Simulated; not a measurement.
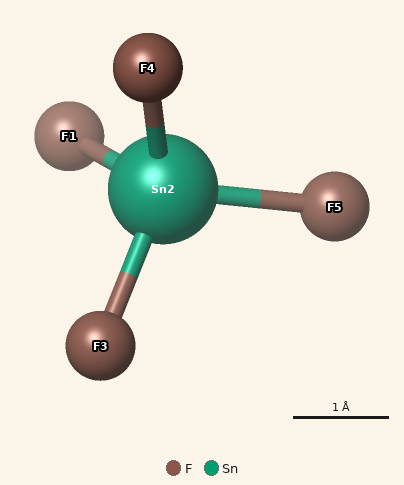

*The structure (ball-and-stick view, seen at a tilt; atoms are numbered from 1 in the order of the input). Sticks mark near contacts.*

Run report: SnF$_{4}$, single-point calculation

- system: SnF$_{4}$, multiplicity 3, SMILES [F][Sn]([F])([F])[F]
- method: BCCD(T)/def2-SVP, UHF, core potentials def2-SVP

The run did not end well. The geometry is that of the parent species in another charge or spin state. The geometry comes from this level: PBE0-D4/def2-TZVP.

## What the program printed
```
Functional definition: HF
  name "HF"
  exchange = exact_x
  correlation = 0
these checks for a lower state are left out or cut short: cluster_reference, increment
1743 factors; integrals over basis functions are off by at most 3.2e-9 eV
mean field evaluation 1: about -16610.1524 eV, gradient 2.5e1 eV
mean field evaluation 2: about -16610.3270 eV, gradient 2.6e1 eV
mean field evaluation 4: about -16612.9215 eV, gradient 2.7e0 eV
mean field evaluation 8: about -16613.0799 eV, gradient 1.6e0 eV
mean field evaluation 16: about -16615.3680 eV, gradient 1.5e-1 eV
mean field evaluation 32: about -16615.3828 eV, gradient 3.6e-4 eV
mean field evaluation 64: about -16615.3828 eV, gradient 7.9e-2 eV
mean field evaluation 96: about -16615.3725 eV, gradient 1.6e0 eV
mean field evaluation 128: about -16615.3834 eV, gradient 1.4e-5 eV
mean field evaluation 160: about -16615.3512 eV, gradient 2.3e-1 eV
mean field evaluation 192: about -16603.8991 eV, gradient 3.4e1 eV
mean field evaluation 224: about -16615.3834 eV, gradient 4.7e-4 eV
mean field evaluation 256: about -16613.1117 eV, gradient 8.9e-2 eV
mean field evaluation 288: about -16615.3826 eV, gradient 1.4e-1 eV
mean field evaluation 320: about -16615.3832 eV, gradient 1.2e-1 eV
mean field evaluation 352: about -16615.3821 eV, gradient 6.9e-1 eV
mean field evaluation 384: about -16615.2447 eV, gradient 6.0e0 eV
mean field -16615.38342898 eV, -610.6040787036 hartree, gradient 1.4e-8 eV, S^2 2.011920; 15 other end points of the search recorded, 0 dependent functions left out
8 core orbitals not correlated: weight in the atoms' cores, before any rotation towards them, 1.000 or more for the frozen orbitals, at most 0.000 for the correlated occupied ones
reference -16615.38342898 eV, -610.6040787036 hartree; 22, 20 occupied and 52, 54 virtual orbitals, 1743 factors
second order -21.87253148 eV of doubles, -0.00000000 eV of singles
cycle   1  -21.64208541 eV  change    2.3e-1 eV  update   1.3e-1
cycle   2  -22.11621566 eV  change   -4.7e-1 eV  update   4.7e-2
cycle   3  -22.23874925 eV  change   -1.2e-1 eV  update   2.9e-2
cycle   4  -22.23482495 eV  change    3.9e-3 eV  update   1.4e-2
cycle   5  -22.22895045 eV  change    5.9e-3 eV  update   1.3e-2
cycle   6  -22.23321985 eV  change   -4.3e-3 eV  update   1.1e-2
cycle   7  -22.23923674 eV  change   -6.0e-3 eV  update   7.8e-3
cycle   8  -22.23035134 eV  change    8.9e-3 eV  update   4.2e-3
cycle   9  -22.22616308 eV  change    4.2e-3 eV  update   2.3e-3
cycle  10  -22.22792528 eV  change   -1.8e-3 eV  update   1.7e-3
cycle  11  -22.22559857 eV  change    2.3e-3 eV  update   1.5e-3
cycle  12  -22.22511719 eV  change    4.8e-4 eV  update   1.0e-3
cycle  13  -22.22600243 eV  change   -8.9e-4 eV  update   7.0e-4
cycle  14  -22.22524400 eV  change    7.6e-4 eV  update   4.3e-4
cycle  15  -22.22534898 eV  change   -1.0e-4 eV  update   3.4e-4
cycle  16  -22.22550694 eV  change   -1.6e-4 eV  update   2.9e-4
cycle  17  -22.22565642 eV  change   -1.5e-4 eV  update   2.7e-4
cycle  18  -22.22552668 eV  change    1.3e-4 eV  update   2.6e-4
cycle  19  -22.22565532 eV  change   -1.3e-4 eV  update   2.3e-4
cycle  20  -22.22566118 eV  change   -5.9e-6 eV  update   2.1e-4
cycle  21  -22.22563795 eV  change    2.3e-5 eV  update   1.7e-4
cycle  22  -22.22582050 eV  change   -1.8e-4 eV  update   1.4e-4
cycle  23  -22.22583268 eV  change   -1.2e-5 eV  update   1.3e-4
cycle  24  -22.22571353 eV  change    1.2e-4 eV  update   9.9e-5
cycle  25  -22.22570076 eV  change    1.3e-5 eV  update   7.8e-5
cycle  26  -22.22557882 eV  change    1.2e-4 eV  update   7.0e-5
cycle  27  -22.22555231 eV  change    2.7e-5 eV  update   4.1e-5
cycle  28  -22.22559354 eV  change   -4.1e-5 eV  update   2.6e-5
cycle  29  -22.22556995 eV  change    2.4e-5 eV  update   1.7e-5
cycle  30  -22.22557602 eV  change   -6.1e-6 eV  update   1.1e-5
cycle  31  -22.22556810 eV  change    7.9e-6 eV  update   7.6e-6
cycle  32  -22.22556949 eV  change   -1.4e-6 eV  update   5.8e-6
cycle  33  -22.22556850 eV  change    9.9e-7 eV  update   5.1e-6
cycle  34  -22.22556920 eV  change   -7.0e-7 eV  update   4.5e-6
cycle  35  -22.22556896 eV  change    2.4e-7 eV  update   4.4e-6
cycle  36  -22.22556751 eV  change    1.5e-6 eV  update   4.2e-6
cycle  37  -22.22556721 eV  change    3.0e-7 eV  update   4.1e-6
cycle  38  -22.22556747 eV  change   -2.7e-7 eV  update   4.1e-6
cycle  39  -22.22556744 eV  change    3.8e-8 eV  update   4.0e-6
cycle  40  -22.22556794 eV  change   -5.1e-7 eV  update   4.0e-6
cycle  41  -22.22556776 eV  change    1.8e-7 eV  update   3.9e-6
cycle  42  -22.22556770 eV  change    6.8e-8 eV  update   3.9e-6
cycle  43  -22.22556762 eV  change    7.8e-8 eV  update   3.8e-6
cycle  44  -22.22556752 eV  change    9.9e-8 eV  update   3.8e-6
cycle  45  -22.22556755 eV  change   -2.8e-8 eV  update   3.8e-6
cycle  46  -22.22556759 eV  change   -4.2e-8 eV  update   3.8e-6
cycle  47  -22.22556728 eV  change    3.1e-7 eV  update   3.8e-6
cycle  48  -22.22556770 eV  change   -4.2e-7 eV  update   3.8e-6
cycle  49  -22.22557504 eV  change   -7.3e-6 eV  update   3.8e-6
cycle  50  -22.22557284 eV  change    2.2e-6 eV  update   3.7e-6
cycle  51  -22.22557519 eV  change   -2.4e-6 eV  update   3.6e-6
cycle  52  -22.22556392 eV  change    1.1e-5 eV  update   3.5e-6
cycle  53  -22.22561541 eV  change   -5.1e-5 eV  update   3.4e-6
cycle  54  -22.22560750 eV  change    7.9e-6 eV  update   4.9e-6
cycle  55  -22.22560863 eV  change   -1.1e-6 eV  update   4.2e-6
cycle  56  -22.22557580 eV  change    3.3e-5 eV  update   4.1e-6
cycle  57  -22.22570701 eV  change   -1.3e-4 eV  update   2.6e-6
cycle  58  -22.22574618 eV  change   -3.9e-5 eV  update   1.1e-5
cycle  59  -22.22570583 eV  change    4.0e-5 eV  update   1.5e-5
cycle  60  -22.22559215 eV  change    1.1e-4 eV  update   1.2e-5
cycle  61  -22.22569631 eV  change   -1.0e-4 eV  update   2.5e-6
cycle  62  -22.22559520 eV  change    1.0e-4 eV  update   1.1e-5
cycle  63  -22.22558860 eV  change    6.6e-6 eV  update   2.7e-6
cycle  64  -22.22557631 eV  change    1.2e-5 eV  update   2.2e-6
cycle  65  -22.22555934 eV  change    1.7e-5 eV  update   1.4e-6
cycle  66  -22.22558655 eV  change   -2.7e-5 eV  update   1.4e-6
cycle  67  -22.22556197 eV  change    2.5e-5 eV  update   1.9e-6
cycle  68  -22.22557332 eV  change   -1.1e-5 eV  update   8.4e-7
cycle  69  -22.22557085 eV  change    2.5e-6 eV  update   9.0e-7
cycle  70  -22.22557302 eV  change   -2.2e-6 eV  update   6.7e-7
cycle  71  -22.22556956 eV  change    3.5e-6 eV  update   7.5e-7
cycle  72  -22.22557094 eV  change   -1.4e-6 eV  update   5.0e-7
cycle  73  -22.22556627 eV  change    4.7e-6 eV  update   5.1e-7
cycle  74  -22.22556784 eV  change   -1.6e-6 eV  update   3.4e-7
cycle  75  -22.22556763 eV  change    2.2e-7 eV  update   3.2e-7
cycle  76  -22.22556776 eV  change   -1.4e-7 eV  update   3.1e-7
cycle  77  -22.22556757 eV  change    2.0e-7 eV  update   2.9e-7
cycle  78  -22.22556807 eV  change   -5.1e-7 eV  update   2.6e-7
cycle  79  -22.22556786 eV  change    2.2e-7 eV  update   2.6e-7
cycle  80  -22.22556686 eV  change    1.0e-6 eV  update   2.2e-7
```

This output came from the following input.

## Input file
```yaml
crystal:
  periodic: [false, false, false]
  atoms:
    - {symbol: F, position_ang: [0.130300, -0.871400, 1.656700]}
    - {symbol: Sn, position_ang: [0.009900, -0.014700, -0.008300]}
    - {symbol: F, position_ang: [-1.285400, 1.340000, 0.078100]}
    - {symbol: F, position_ang: [-0.477600, -1.263800, -1.320800]}
    - {symbol: F, position_ang: [1.672500, 0.736200, -0.447200]}
basis:
  gaussian:
    orbitals: def2-SVP
accuracy: high
magnetization:
  spin_polarized: true
  initial_magnetization: 2
correlation:
  method: bccd_t
  frozen_orbitals: {F: 1, Sn: 4}
scf:
  omitted_lower_state_checks: [cluster_reference, increment]
total_charge: 0
```

Launched with:
```bash
dft run input.yaml --threads 1 --pin off --max-ram 3480MiB --events-out events.jsonl --progress --plain --runs-dir runs
```

## What the run reported

| quantity | value |
| --- | --- |
| outcome | stopped at the time limit |
| hardware | 1 thread of Arm Neoverse V1, 24 GiB of memory available, shared host |
| wall time | 11 min |
| peak memory | 1.4 GiB |

## Diagnosis

The run was cut off by its time limit, so the output is incomplete.
